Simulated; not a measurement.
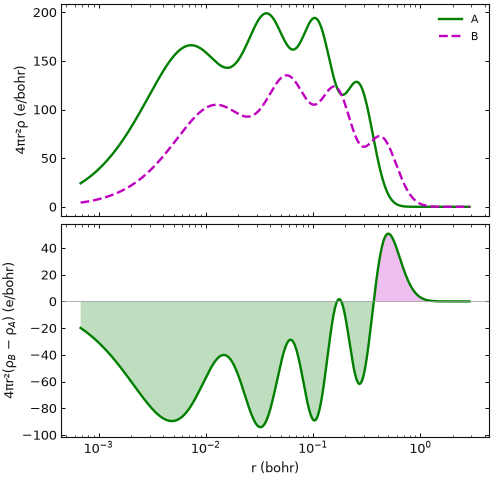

Two nuclei with the same 56 electrons, [Kr] 4d10 4f10 (4f5/2: 6, 4f7/2: 4), were computed: Md⁴⁵⁺; W¹⁸⁺. Method: Dirac Kohn-Sham, PBE, spin-unpolarised, spherical densities, finite nucleus; computed with the in-house radial solver.

The plot shows both radial densities and the radial density of run B less that of run A; on the logarithmic r axis, areas aren't charges.

Which run is A and which is B? Where does the charge move?

A is Md⁴⁵⁺; B is W¹⁸⁺. B holds 16 electrons more than A where the difference is positive (most at r = 0.50 bohr) and 16 electrons fewer where it is negative (most at r = 0.032 bohr), with no net change. The larger nuclear charge draws every shell in.

Timing: of two timed runs behind this, the shorter needed 0.17 s of wall time and the longer 0.18 s, on one thread (processor not recorded).
